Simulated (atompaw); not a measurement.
## Hf: pseudopotential generation

- system: hafnium (Hf, Z = 72), core [Kr] 4d10 4f14 5s2, reference valence 5p6 5d2 6s1 6p1, valence charge 10.
- method: PAW (atompaw) potential, LDA (PW92), scalar-relativistic, made with atompaw 4.2.0.5

## Input
```
Hf 72
LDA-PW scalarrelativistic loggrid 2001 logderivrange -5 5 251
6 6 5 4 0 0
6 0 1
6 1 1
5 2 2
0 0 0
c
c
c
c
c
v
c
c
c
v
v
c
c
v
c
2
3.00 2.70 2.75 1.60
y
0.55
n
n
y
2.57
n
custom polynom vanderbiltortho besselshape
bessel
3.00
3.00
1.80
3.00
3.00
3.00
```

The lines that ask for output files, and the closing END, are left off the end of the input.

Hardware: 1 CPU thread, shared host.

Run as:
```bash
atompaw < Hf.input > Hf.log
```

## Output
```
 Completed calculations for Hf (AE)

 Exchange-correlation type: LDA, Perdew-Wang correlation

 Radial integration grid is logarithmic
 r0 =   9.4764859E-05 h =   6.8230699E-03   n =      2001 rmax =   8.0000000E+01

 Scalar relativistic calculation

 AEatom converged in  34 iterations
   nz     =  72.00
   delta  =       5.022216970205E-16

 All Electron Orbital energies:
  n  l      occupancy      energy
  1  0      2.0000000E+00 -4.7945881E+03
  2  0      2.0000000E+00 -8.2013911E+02
  3  0      2.0000000E+00 -1.8691417E+02
  4  0      2.0000000E+00 -3.7694527E+01
  5  0      2.0000000E+00 -5.0465502E+00
  6  0      1.0000000E+00 -4.5510439E-01
  2  1      6.0000000E+00 -7.2041635E+02
  3  1      6.0000000E+00 -1.5712758E+02
  4  1      6.0000000E+00 -2.7917926E+01
  5  1      6.0000000E+00 -2.7336425E+00
  6  1      1.0000000E+00 -1.5845240E-01
  3  2      1.0000000E+01 -1.2181302E+02
  4  2      1.0000000E+01 -1.5284243E+01
  5  2      2.0000000E+00 -3.0054642E-01
  4  3      1.4000000E+01 -1.3611619E+00

 Total energy
   Total                    :   -30138.11361723715891

 ---
 Completed calculations for Hf (SC)

 Exchange-correlation type: LDA, Perdew-Wang correlation

 Radial integration grid is logarithmic
 r0 =   9.4764859E-05 h =   6.8230699E-03   n =      2001 rmax =   8.0000000E+01

 Scalar relativistic calculation

 SCatom converged in   3 iterations
   nz     =  72.00
   delta  =       6.143141398787E-17

 Valence Electron Orbital energies:
  n  l      occupancy      energy
   6  0      1.0000000E+00 -4.5510439E-01
   5  1      6.0000000E+00 -2.7336425E+00
   6  1      1.0000000E+00 -1.5845240E-01
   5  2      2.0000000E+00 -3.0054642E-01

 Total energy
   Total                    :   -30138.11361723658410
   Valence                  :     -645.62818371946651

 PAW parameters:
       lmax =            2
         rc =    3.0044654809515108
        irc =         1520
   rc_shape =    2.7121731898223103
    rc_vloc =    2.7682632724426979
    rc_core =    1.6037581227859614
   Vloc: truncated form - Vps(r)=A.sin(qr)/r for r<rc
   Projector type: polynomial pseudization + Vanderbilt ortho.
   Bessel compensation charge shape zeroed at   2.7122E+00

 Number of basis functions     6
 No.   n  nodes  l      Energy         Cp coeff         Occ
  1    6    5    0   -0.4551044E+00  0.2141464E+04  0.1000000E+01
  2  999    6    0    0.5500000E+00  0.5862067E+02  0.0000000E+00
  3    5    3    1   -0.2733642E+01 -0.2911390E+00  0.6000000E+01
  4    6    4    1   -0.1584524E+00  0.2347514E+02  0.1000000E+01
  5    5    2    2   -0.3005464E+00 -0.1755780E+02  0.2000000E+01
  6  999    3    2    0.2570000E+01  0.1632911E+02  0.0000000E+00

 Eigenvalues of overlap operator (in the basis of projectors):
    1        8.04811405E-02
    2        5.57306928E-01
    3        1.37241521E+00
    4        2.82734085E+01
    5        9.96916395E+01
    6        1.67090270E+02

 Orbital leakage outside PAW augmentation regions
   orb  is_core?  %out_of_sphere
   1 0    T           0.00
   2 0    T           0.00
   3 0    T           0.00
   4 0    T           0.00
   5 0    T           0.05
   6 0    F          56.91
   2 1    T           0.00
   3 1    T          -0.00
   4 1    T           0.00
   5 1    F           0.51
   6 1    F          86.12
   3 2    T           0.00
   4 2    T           0.00
   5 2    F          23.68
   4 3    T           0.06

 Summary of PAW energies
   Total valence energy     :   -645.62818388505275
   Smooth energy            :     24.07373268016556
   One center               :   -669.70191656521831
   Smooth kinetic           :     23.38515738337855
   Vloc energy              :     12.49101571615956
   Smooth exch-corr         :    -15.06939133230251
   One-center xc            :   -581.95579039188226
```

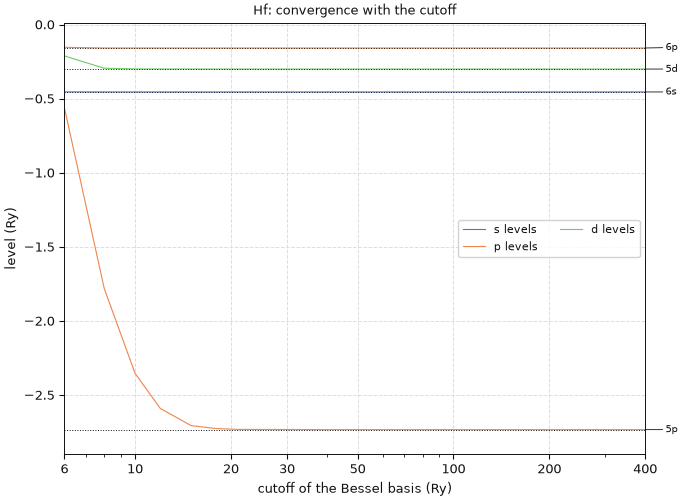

Figure 1. The pseudo-atom Hamiltonian at the reference potential is diagonalised in spherical Bessel functions (20 bohr box) up to the cutoff. Curves: the lowest levels of each channel that holds a bound state. Dotted lines: the all-electron valence levels.

- Ghost states: no ghost state below the valence levels in the s, p, d, f channels. The curves of the valence states settle on the dotted lines.
- All-electron valence levels: 6s: -0.46 Ry; 5p: -2.73 Ry; 6p: -0.16 Ry; 5d: -0.30 Ry.

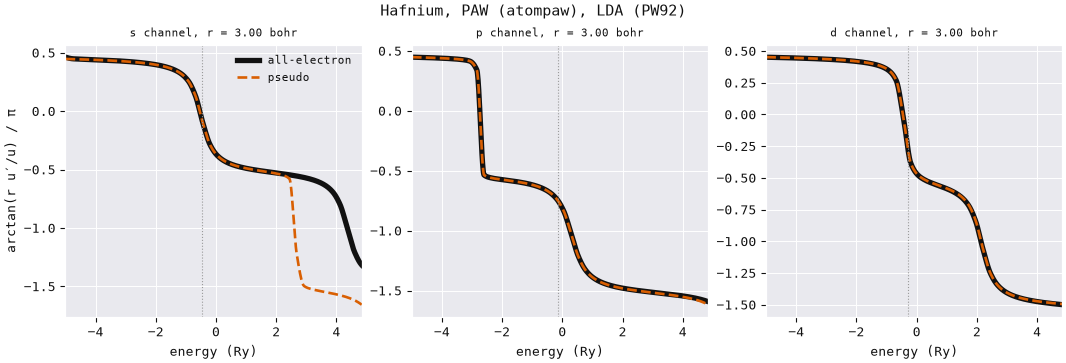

Figure 2. Unwrapped phase arctan(r u′/u) in units of π against energy, all-electron (solid) and pseudo (dashed); the pseudo phase is matched to the all-electron one at the reference energy. Here u = r R(r). A near-vertical step is a level narrower than the spacing of the points behind the curves. The dotted line marks the reference energy of the channel.

- First channel to depart above its reference energy: the s channel: its phase error passes 0.05 rad 2.7 Ry above its reference energy, against 4.7 Ry for p.
- Range over which the phases agree within 0.05 rad: s: up to about 2.3 Ry; p: up to about 4.6 Ry; d: over the whole range drawn.

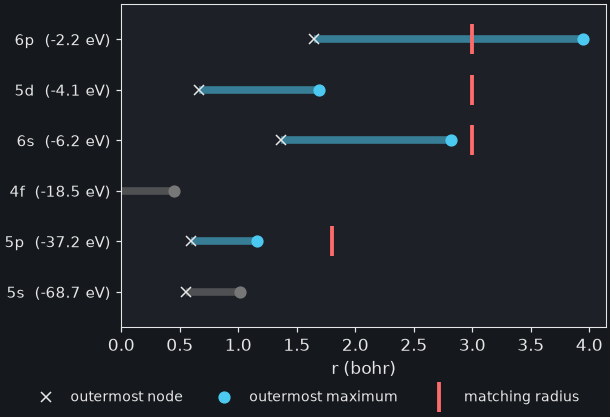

Figure 3. Outer shells of the all-electron reference atom: each bar runs from the outermost node (or the nucleus) to the outermost maximum of u(r); the tick is the radius chosen for the pseudo-wave. Shells without a tick have no pseudo-wave of their own. Levels, nodes and maxima are from ld1.x, scalar-relativistic.

- Radii against the shells: 5p: 1.80 bohr, outside the maximum; 6s: 3.00 bohr, outside the maximum; 5d: 3.00 bohr, outside the maximum; 6p: 3.00 bohr, between node and maximum.

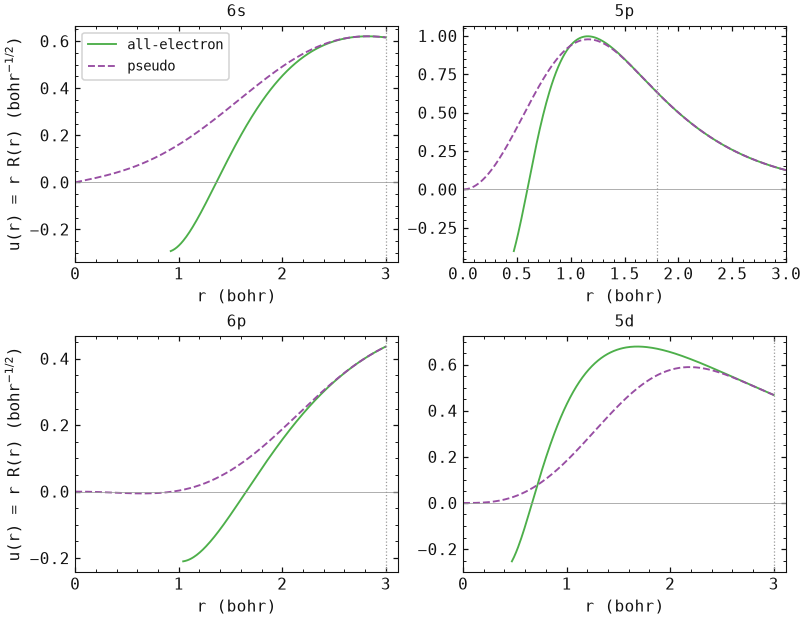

Figure 4. Pseudo-waves (dashed) against the all-electron radial functions (solid). Dotted lines mark the matching radii. The innermost oscillations of some all-electron curves aren't drawn. Pseudo-waves: 6s has no node; 5p has no node; 6p has a shallow node near 0.9 bohr; 5d has no node.

## Summary

- outcome: generated
- cutoffs needed: 25 Ry and 40 Ry (the cutoffs, on a coarse ladder, from which the occupation-weighted sum of valence levels, in a spherical-Bessel basis at the reference potential, stays within 10 and 1 mRy of its value at 400 Ry); ghost states and empty shells don't enter this sum
- ghost test: no ghost state below the valence levels in the s, p, d, f channels (spherical-Bessel basis up to 400 Ry, 20 bohr box)
- lowest eigenvalue of the overlap operator S in a Bessel basis (separate test): 0.33 (s channel)
- overlap eigenvalues printed by atompaw (projector basis): 0.0805, 0.557, 1.37, 28.3, 99.7, 167
- share of each valence orbital outside the PAW sphere: 6s 57 %, 5p 1 %, 6p 86 %, 5d 24 %
- range over which the phases arctan(r u′/u) at the test radius agree within 0.05 rad (a looser test near the poles than one of phase shifts): s: up to about 2.3 Ry; p: up to about 4.6 Ry; d: over the whole range computed
- valence energy, all-electron and PAW: −645.6282 and −645.6282 Ry
- wall time: 9.6 s
